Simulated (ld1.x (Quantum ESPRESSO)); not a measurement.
**A TM potential for Pb, from input to tests**

Aim: build the potential from the settings below, then test how well it stands in for the atom: other configurations, scattering, ghost states and the plane-wave cutoff that it needs.

The numbers are computed with ld1.x (Quantum ESPRESSO) 7.5 (PBEsol, scalar-relativistic, spin-unpolarised reference atom).

**1. The design**

Typed settings, in words:

- element: lead (Pb, Z = 82)
- type: norm-conserving Troullier–Martins (Kleinman–Bylander form)
- frozen core: [Kr] 4d10 4f14 5s2
- valence charge: 20
- reference configuration: 5p6 5d10 6s2 6p2
- partial waves: 5p (bound): rc 1.65 bohr; 5d (bound): rc 1.15 bohr; 6s (bound): rc 1.45 bohr
- occupied shells without a wave: 6p
- local potential: the s channel
- core correction: not asked for

**2. Generating the potential**

The input, Pb.in:

```
 &input
   title='Pb', zed=82., rel=1, dft='PBESOL', iswitch=3,
   config='[Xe] 4f14 5d10 6s2 6p2',
   nld=3, rlderiv=1.80, eminld=-8.0, emaxld=5.0, deld=0.04
 /
 &inputp
   pseudotype=2, tm=.true., lloc=0,
   nlcc=.false.,
   file_pseudopw='Pb.UPF', file_wfcaegen='ae.wfc', file_wfcncgen='nc.wfc', file_beta='beta', file_chi='chi'
 /
3
5P  2  1   6.00   0.00  1.65  1.65  0.0
5D  3  2  10.00   0.00  1.15  1.15  0.0
6S  1  0   2.00   0.00  1.45  1.45  0.0
 &test
   configts(1)='5p6 5d10 6s2 6p2'
 /
```

On the command line:

```sh
ld1.x < Pb.in > Pb.out
```

Output in Pb.out (without the banner and most projector matrices):

```text
     Program LD1 v.7.5
     --------------------------- All-electron run ----------------------------

     Pb
     scalar relativistic calculation

     atomic number is 82.00
     dft =PBESOL   lsd =0 sic =0 latt =0  beta=0.20 tr2=1.0E-14
     Exchange-correlation= PBESOL
                           (   1   4  10   8   0   0   0)
     mesh =1281 r(mesh) =  98.81810 a.u. xmin = -7.00 dx = 0.01250
     1 Ry =  13.60569312 eV, c = 137.03599908

     n l     nl                  e(Ry)          e(Ha)          e(eV)
     1 0     1S 1( 2.00)     -6475.8398     -3237.9199    -88108.2894
     2 0     2S 1( 2.00)     -1158.2906      -579.1453    -15759.3463
     2 1     2P 1( 6.00)      -993.4785      -496.7393    -13516.9642
     3 0     3S 1( 2.00)      -278.0358      -139.0179     -3782.8705
     3 1     3P 1( 6.00)      -230.7929      -115.3964     -3140.0971
     4 0     4S 1( 2.00)       -62.9210       -31.4605      -856.0843
     4 1     4P 1( 6.00)       -47.4412       -23.7206      -645.4706
     3 2     3D 1(10.00)      -182.6366       -91.3183     -2484.8977
     5 0     5S 1( 2.00)       -10.5977        -5.2989      -144.1891
     5 1     5P 1( 6.00)        -6.3071        -3.1535       -85.8118
     4 2     4D 1(10.00)       -29.5398       -14.7699      -401.9099
     4 3     4F 1(14.00)        -9.7707        -4.8854      -132.9376
     5 2     5D 1(10.00)        -1.5553        -0.7777       -21.1611
     6 0     6S 1( 2.00)        -0.8890        -0.4445       -12.0953
     6 1     6P 1( 2.00)        -0.2584        -0.1292        -3.5161

     final scf error:  4.8E-15 reached in  25 iterations

     Etot =  -41752.642117 Ry,  -20876.321058 Ha, -568073.635716 eV

     Ekin =   47205.166337 Ry,   23602.583169 Ha,  642259.007001 eV
     Encl = -104274.700598 Ry,  -52137.350299 Ha,-1418729.576832 eV
     Eh   =   16078.524406 Ry,    8039.262203 Ha,  218759.468933 eV
     Exc  =    -761.632261 Ry,    -380.816131 Ha,  -10362.534819 eV

     normalization and overlap integrals

     s(1S/1S) =  1.000000  <r> =   0.0160  <r2> =    0.0004  r(max) =   0.0099
     s(2S/2S) =  1.000000  <r> =   0.0676  <r2> =    0.0054  r(max) =   0.0575
     s(2P/2P) =  1.000000  <r> =   0.0614  <r2> =    0.0046  r(max) =   0.0476
     s(3S/3S) =  1.000000  <r> =   0.1746  <r2> =    0.0349  r(max) =   0.1622
     s(3P/3P) =  1.000000  <r> =   0.1765  <r2> =    0.0361  r(max) =   0.1622
     s(4S/4S) =  1.000000  <r> =   0.3843  <r2> =    0.1666  r(max) =   0.3609
     s(4P/4P) =  1.000000  <r> =   0.4101  <r2> =    0.1911  r(max) =   0.3842
     s(3D/3D) =  1.000000  <r> =   0.1600  <r2> =    0.0299  r(max) =   0.1311
     s(5S/5S) =  1.000000  <r> =   0.8531  <r2> =    0.8155  r(max) =   0.7932
     s(5P/5P) =  1.000000  <r> =   0.9769  <r2> =    1.0767  r(max) =   0.8766
     s(4D/4D) =  1.000000  <r> =   0.4311  <r2> =    0.2145  r(max) =   0.3890
     s(4F/4F) =  1.000000  <r> =   0.4539  <r2> =    0.2467  r(max) =   0.3476
     s(5D/5D) =  1.000000  <r> =   1.3058  <r2> =    1.9891  r(max) =   1.0707
     s(6S/6S) =  1.000000  <r> =   2.3081  <r2> =    6.0559  r(max) =   1.9509
     s(6P/6P) =  1.000000  <r> =   3.3518  <r2> =   13.1304  r(max) =   2.6334

     ------------------------ End of All-electron run ------------------------

     --------------------- Generating NC pseudopotential ---------------------

      Generating local pot.: lloc=0, matching radius rcloc =   1.4500

      Wfc   5P  rcut= 1.638  Using Troullier-Martins method

      Wfc   5D  rcut= 1.154  Using Troullier-Martins method

     ------------------- End of pseudopotential generation -------------------

     [... the all-electron block is printed once more ...]


     Computing logarithmic derivative in   1.79868
     Message from routine run_pseudo:
     Warning: convergence not achieved
     Computing logarithmic derivative in   1.79868
     Computing the partial wave expansion
       no projector for channel:   0
     R is outside the sphere for l=    1 j= 0.00
     R is outside the sphere for l=    2 j= 0.00

     ---------------------- Testing the pseudopotential ----------------------

     Pb
     scalar relativistic calculation

     atomic number is 82.00   valence charge is 20.00
     dft =PBESOL   lsd =0 sic =0 latt =0  beta=0.20 tr2=1.0E-14
     mesh =1281 r(mesh) =  98.81810 xmin = -7.00 dx = 0.01250

     n l     nl             e AE (Ry)        e PS (Ry)    De AE-PS (Ry)
     2 1     5P   1( 6.00)       -6.30705       -6.30705       -0.00000
     3 2     5D   1(10.00)       -1.55531       -1.55530       -0.00001
     1 0     6S   1( 2.00)       -0.88899       -0.88897       -0.00002
     3 1     6P   1( 2.00)       -0.25843       -0.20524       -0.05319  !

     eps = 6.8E-11  iter =201

     Etot =  -41752.642117 Ry,  -20876.321058 Ha, -568073.635716 eV
     Etotps =  -298.543152 Ry,    -149.271576 Ha,   -4061.886510 eV

     Ekin =     108.579735 Ry,      54.289868 Ha,    1477.302557 eV
     Encl =    -401.067675 Ry,    -200.533837 Ha,   -5456.803703 eV
     Ehrt =     251.088509 Ry,     125.544255 Ha,    3416.233201 eV
     Ecxc =     -26.241942 Ry,     -13.120971 Ha,    -357.039803 eV
     Epseu=    -230.901780 Ry,    -115.450890 Ha,   -3141.578761 eV

     ---------------------- End of pseudopotential test ----------------------
```

Wall time 11 s (1 thread, shared host). (Generation and the later configuration tests together.)

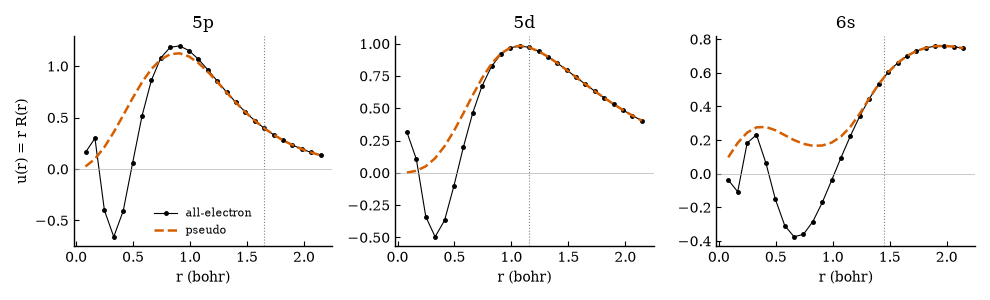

All-electron and pseudo partial waves (5p, 5d, 6s), with the matching radii dotted. The curves join 26 sampled radii, too few to resolve the innermost nodes.

**3. Configuration tests**

The input, Pb.test.in:

```
 &input
   title='Pb', zed=82., rel=1, dft='PBESOL', iswitch=2,
   config='[Xe] 4f14 5d10 6s2 6p2'
 /
 &test
   file_pseudo='Pb.UPF', nconf=8,
   configts(1)='5p6 5d10 6s2 6p2',
   configts(2)='5p6 5d10 6s2 6p1',
   configts(3)='5p6 5d10 6s2 6p0',
   configts(4)='5p6 5d10 6s1 6p0',
   configts(5)='5p6 5d10 6s0 6p0',
   configts(6)='5p6 5d10 6s1 6p2',
   configts(7)='5p6 5d10 6s2 6p1.5',
   configts(8)='5p6 5d9 6s2 6p3'
 /
```

On the command line:

```sh
ld1.x < Pb.test.in > Pb.test.out
```

Pb.test.out, the pseudopotential blocks, each with the warnings that came before it:

```text
     Warning: convergence not achieved
     ---------------------- Testing the pseudopotential ----------------------

     Pb
     scalar relativistic calculation

     atomic number is 82.00   valence charge is 20.00
     dft =PBESOL   lsd =0 sic =0 latt =0  beta=0.20 tr2=1.0E-14
     mesh =1281 r(mesh) =  98.81810 xmin = -7.00 dx = 0.01250

     n l     nl             e AE (Ry)        e PS (Ry)    De AE-PS (Ry)
     2 1     5P   1( 6.00)       -6.30705       -6.30705       -0.00000
     3 2     5D   1(10.00)       -1.55531       -1.55530       -0.00001
     1 0     6S   1( 2.00)       -0.88899       -0.88897       -0.00002
     3 1     6P   1( 2.00)       -0.25843       -0.20524       -0.05319  !

     eps = 7.6E-12  iter =201

     Etot =  -41752.642117 Ry,  -20876.321058 Ha, -568073.635714 eV
     Etotps =  -298.543152 Ry,    -149.271576 Ha,   -4061.886509 eV

     Ekin =     108.579735 Ry,      54.289868 Ha,    1477.302557 eV
     Encl =    -401.067675 Ry,    -200.533837 Ha,   -5456.803703 eV
     Ehrt =     251.088509 Ry,     125.544255 Ha,    3416.233201 eV
     Ecxc =     -26.241942 Ry,     -13.120971 Ha,    -357.039803 eV
     Epseu=    -230.901780 Ry,    -115.450890 Ha,   -3141.578761 eV

     ---------------------- End of pseudopotential test ----------------------

     Warning: convergence not achieved
     ---------------------- Testing the pseudopotential ----------------------

     Pb
     [...]
     n l     nl             e AE (Ry)        e PS (Ry)    De AE-PS (Ry)
     2 1     5P   1( 6.00)       -6.87529       -6.82201       -0.05328  !
     3 2     5D   1(10.00)       -2.12137       -2.07117       -0.05020  !
     1 0     6S   1( 2.00)       -1.41923       -1.38140       -0.03783  !
     3 1     6P   1( 1.00)       -0.72590       -0.62702       -0.09888  !

     eps = 8.0E-12  iter =201

     Etot =  -41752.157179 Ry,  -20876.078589 Ha, -568067.037800 eV
     Etotps =  -298.133955 Ry,    -149.066978 Ha,   -4056.319104 eV
     dEtot_ae =       0.484938 Ry
     dEtot_ps =       0.409197 Ry,   Delta E=       0.075741 Ry

     [...]
     ---------------------- End of pseudopotential test ----------------------

     Warning: convergence not achieved
     ---------------------- Testing the pseudopotential ----------------------

     Pb
     [...]
     n l     nl             e AE (Ry)        e PS (Ry)    De AE-PS (Ry)
     2 1     5P   1( 6.00)       -7.54340       -7.43193       -0.11147  !
     3 2     5D   1(10.00)       -2.78377       -2.68151       -0.10226  !
     1 0     6S   1( 2.00)       -2.02284       -1.94952       -0.07332  !
     3 1     6P   1( 0.00)       -1.26054       -1.11202       -0.14853  !

     eps = 2.7E-11  iter =201

     Etot =  -41751.168859 Ry,  -20875.584429 Ha, -568053.591022 eV
     Etotps =  -297.268283 Ry,    -148.634141 Ha,   -4044.541030 eV
     dEtot_ae =       1.473258 Ry
     dEtot_ps =       1.274869 Ry,   Delta E=       0.198388 Ry

     [...]
     ---------------------- End of pseudopotential test ----------------------

     ---------------------- Testing the pseudopotential ----------------------

     Pb
     [...]
     n l     nl             e AE (Ry)        e PS (Ry)    De AE-PS (Ry)
     2 1     5P   1( 6.00)       -8.41560       -8.29535       -0.12025  !
     3 2     5D   1(10.00)       -3.63577       -3.52479       -0.11098  !
     1 0     6S   1( 1.00)       -2.75912       -2.67872       -0.08040  !
     3 1     6P   1( 0.00)       -1.91227       -1.72723       -0.18504  !

     eps = 2.6E-15  iter =187

     Etot =  -41748.781689 Ry,  -20874.390844 Ha, -568021.111917 eV
     Etotps =  -294.957294 Ry,    -147.478647 Ha,   -4013.098424 eV
     dEtot_ae =       3.860428 Ry
     dEtot_ps =       3.585858 Ry,   Delta E=       0.274570 Ry

     [...]
     ---------------------- End of pseudopotential test ----------------------

     ---------------------- Testing the pseudopotential ----------------------

     Pb
     [...]
     n l     nl             e AE (Ry)        e PS (Ry)    De AE-PS (Ry)
     2 1     5P   1( 6.00)       -9.33965       -9.22897       -0.11068  !
     3 2     5D   1(10.00)       -4.53404       -4.42605       -0.10800  !
     1 0     6S   1( 0.00)       -3.52723       -3.44778       -0.07946  !
     3 1     6P   1( 0.00)       -2.59903       -2.37745       -0.22157  !

     eps = 8.3E-16  iter =  9

     Etot =  -41745.642057 Ry,  -20872.821029 Ha, -567978.395051 eV
     Etotps =  -291.898215 Ry,    -145.949108 Ha,   -3971.477539 eV
     dEtot_ae =       7.000060 Ry
     dEtot_ps =       6.644937 Ry,   Delta E=       0.355123 Ry

     [...]
     ---------------------- End of pseudopotential test ----------------------

     Warning: convergence not achieved
     ---------------------- Testing the pseudopotential ----------------------

     Pb
     [...]
     n l     nl             e AE (Ry)        e PS (Ry)    De AE-PS (Ry)
     2 1     5P   1( 6.00)       -7.01150       -7.00275       -0.00875  !
     3 2     5D   1(10.00)       -2.24812       -2.23723       -0.01089  !
     1 0     6S   1( 1.00)       -1.50430       -1.49004       -0.01425  !
     3 1     6P   1( 2.00)       -0.78957       -0.70093       -0.08864  !

     eps = 7.3E-13  iter =201

     Etot =  -41751.453185 Ry,  -20875.726592 Ha, -568057.459472 eV
     Etotps =  -297.362115 Ry,    -148.681058 Ha,   -4045.817684 eV
     dEtot_ae =       1.188932 Ry
     dEtot_ps =       1.181037 Ry,   Delta E=       0.007895 Ry

     [...]
     ---------------------- End of pseudopotential test ----------------------

     Warning: convergence not achieved
     ---------------------- Testing the pseudopotential ----------------------

     Pb
     [...]
     n l     nl             e AE (Ry)        e PS (Ry)    De AE-PS (Ry)
     2 1     5P   1( 6.00)       -6.57615       -6.54957       -0.02658  !
     3 2     5D   1(10.00)       -1.82369       -1.79829       -0.02540  !
     1 0     6S   1( 2.00)       -1.14247       -1.12267       -0.01980  !
     3 1     6P   1( 1.50)       -0.48168       -0.40576       -0.07592  !

     eps = 6.7E-11  iter =201

     Etot =  -41752.458166 Ry,  -20876.229083 Ha, -568071.132936 eV
     Etotps =  -298.391416 Ry,    -149.195708 Ha,   -4059.822039 eV
     dEtot_ae =       0.183951 Ry
     dEtot_ps =       0.151736 Ry,   Delta E=       0.032215 Ry

     [...]
     ---------------------- End of pseudopotential test ----------------------

     Warning: convergence not achieved
     ---------------------- Testing the pseudopotential ----------------------

     Pb
     [...]
     n l     nl             e AE (Ry)        e PS (Ry)    De AE-PS (Ry)
     2 1     5P   1( 6.00)       -6.69288       -6.70848        0.01560  !
     3 2     5D   1( 9.00)       -1.87430       -1.89686        0.02256  !
     1 0     6S   1( 2.00)       -1.03676       -1.06222        0.02547  !
     3 1     6P   1( 3.00)       -0.33567       -0.27577       -0.05990  !

     eps = 6.5E-11  iter =201

     Etot =  -41751.224536 Ry,  -20875.612268 Ha, -568054.348552 eV
     Etotps =  -297.056433 Ry,    -148.528217 Ha,   -4041.658671 eV
     dEtot_ae =       1.417580 Ry
     dEtot_ps =       1.486719 Ry,   Delta E=      -0.069138 Ry

     [...]
     ---------------------- End of pseudopotential test ----------------------
```

The tests as a table, with energies relative to 5p6 5d10 6s2 6p2. A star marks tests that logged a warning. The frozen-core shift comes from a second all-electron run, not shown, with the core orbitals held at their reference shape; it is that run's ΔE less the relaxed one.

| valence configuration | charge | ΔE all-electron (eV) | error AE − PS (meV) | frozen-core shift (meV) |
| --- | --- | --- | --- | --- |
| 5p6 5d10 6s2 6p1 * | +1 | 6.598 | +1031 | +2.7 |
| 5p6 5d10 6s2 6p0 * | +2 | 20.045 | +2699 | +8.4 |
| 5p6 5d10 6s1 6p0 | +3 | 52.524 | +3736 | +19 |
| 5p6 5d10 6s0 6p0 | +4 | 95.241 | +4832 | +33 |
| 5p6 5d10 6s1 6p2 * | +1 | 16.176 | +107 | +3.9 |
| 5p6 5d10 6s2 6p1.5 * | +0.5 | 2.503 | +438 | +0.9 |
| 5p6 5d9 6s2 6p3 * | 0 | 19.287 | -941 | +3.4 |

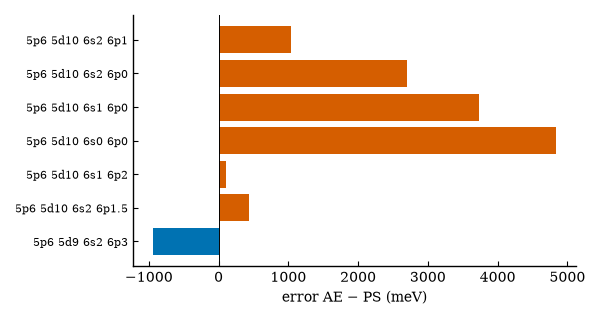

Error of the potential in each test configuration.

**4. Logarithmic derivatives**

Taken from the files of the generation run. The phase is arctan(r·u′/u) with u = r·R, unwrapped, with energies in Ry. A pole is an energy at which the radial function vanishes at the test radius. The pseudo phase is shifted by a multiple of π to meet the all-electron one at the reference energy. Levels narrower than the energy grid can be missing from the poles. The last column is the largest difference on the grid between −1 and +1 Ry.

| channel | radius (bohr) | reference (Ry) | poles AE | poles PS | window around the reference with phases within 0.05 rad (Ry) | largest difference near zero (rad) |
| --- | --- | --- | --- | --- | --- | --- |
| s | 1.80 | -0.89 | none | 0.43 | below -0.4 | 1.992 |
| p | 1.80 | -6.31 | -5.90 | -5.89 | below -1.4 | 0.250 |
| d | 1.80 | -1.56 | -0.20 | -0.14 | below 3.0 | 0.016 |

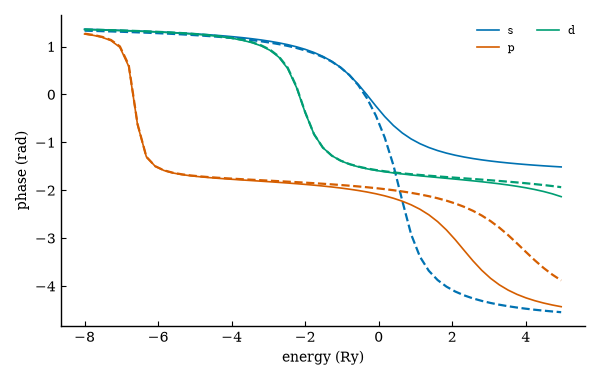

Phases by channel: all-electron solid, pseudo dashed.

**5. Cutoff and ghost test in a Bessel basis**

This step uses the generator's waves and projectors in a separate script. Basis: spherical Bessel functions vanishing at 20 bohr, q² up to the cutoff; potential fixed at the reference.

All-electron valence levels (Ry): 5p -6.3071, 6p -0.2584, 5d -1.5553, 6s -0.8890. The lowest levels of each channel (Ry) by cutoff; the last column sums, over occupied levels, occupation times the distance from the level at 400 Ry. A positive value at high cutoff is not a bound level.

```csv
cutoff (Ry),p #1,p #2,d #1,s #1,f #1,Σ f·Δε (mRy)
8,-3.2269,-0.0877,-0.0985,-0.7523,0.1039,33557.7
15,-5.4716,-0.1860,-0.5131,-0.7669,0.1039,15717.3
30,-6.2963,-0.2032,-1.4104,-0.8547,0.1039,1585.8
45,-6.3047,-0.2034,-1.5494,-0.8810,0.1039,92.5
70,-6.3070,-0.2045,-1.5532,-0.8814,0.1039,38.0
100,-6.3071,-0.2051,-1.5552,-0.8863,0.1039,7.0
160,-6.3071,-0.2052,-1.5553,-0.8884,0.1039,1.3
180,-6.3071,-0.2052,-1.5553,-0.8888,0.1039,0.5
230,-6.3071,-0.2052,-1.5553,-0.8889,0.1039,0.3
400,-6.3071,-0.2052,-1.5553,-0.8890,0.1039,0.0
```

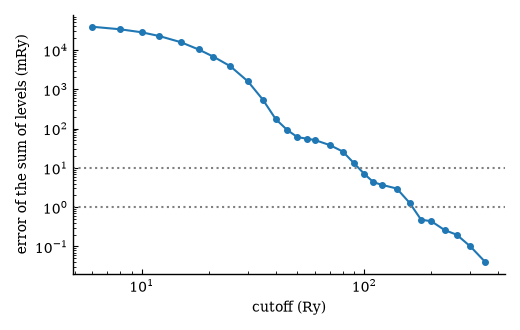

Occupation-weighted error of the valence levels against the cutoff; the dotted lines mark 10 and 1 mRy.

The sum stays within 10 mRy from 100 Ry and within 1 mRy from 180 Ry. The sum leaves out empty levels, which can need more. Ghost test: no level below the all-electron spectrum of its channel (p, d, s, f tested).

**6. Summary of results**

| quantity | value |
| --- | --- |
| cutoffs for 10 and 1 mRy, occupied levels | 100 Ry and 180 Ry |
| bound ghosts | none found |
| largest miss of a reference level | 724 meV (6p) |
| largest test error (AE − PS) | +4832 meV, for 5p6 5d10 6s0 6p0 |
| largest phase difference near zero energy, channels read | 1.992 rad |

Already in the reference configuration the 6p level is off by 724 meV; it has no partial wave or projector of its own. The worst unpolarised test, 5p6 5d10 6s0 6p0, is off by 4832 meV on 95.2 eV; by total energies transferability rates as poor. That test lies far up in energy; among those under 40 eV, nearer to bonding, the largest error is 2699 meV. Freezing the core alone would shift it much less, so the error comes from the pseudisation. The potential is hard: the looser tolerance needs 100 Ry. The slowest occupied level is 6s: taken alone it needs 160 Ry to come within 1 mRy, against 90 Ry for 5d. No bound ghost shows below the valence levels. Of the channels read, s scatters worst near zero energy, by up to 1.99 rad. The pseudo curves have a pole with no partner nearby in the atom's: s at 0.43 Ry. At positive energy that is a spurious or a displaced resonance.
